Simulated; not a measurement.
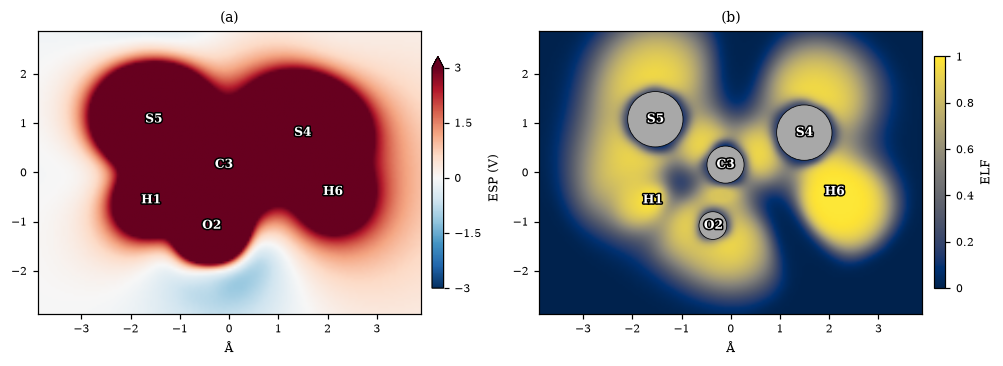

CH$_{2}$OS$_{2}$. (a) electrostatic potential; (b) ELF on the molecular plane. Grey discs cover the atomic cores in the ELF map.

A transition-state structure; geometry: PBE0-D4/def2-TZVP.

Method: RKS PBE0-D4/def2-TZVPP.

```xyz
6

H     1.1812   -0.3989   -1.1406
O     0.1268   -0.9812   -0.5675
C     0.1078    0.1547   -0.0135
S    -1.0663    0.6328    1.1590
S     1.3779    1.1304   -0.5738
H    -1.7274   -0.5378    1.1363
```

> Describe what can be read from this map.

The section cuts through H, O, C and S sites. C–O (1.26 Å): the ELF peaks at about 0.85 between the atoms (a polar covalent bond). C–S (1.70 Å): the ELF peaks at about 0.90 between the atoms (a covalent bond). S–H (1.34 Å): the ELF climbs to about 1 towards the hydrogen, as it does in any bond to H. The ELF also peaks beside O2, S4 and S5, away from the bonds: lone-pair regions. Outside the dense part of the molecule the potential is most negative (−1.1 V) near O2.

Cost: the PBE0-D4/def2-TZVPP run behind this (6 atoms in its input) needed 2.2 s on 2 threads of Intel Xeon Platinum 8488C. Command: `dft run in.yaml --threads 2 --pin off --events-out ev --progress --plain --max-ram 4352MiB`. The host was shared with other jobs. The program was a development build.
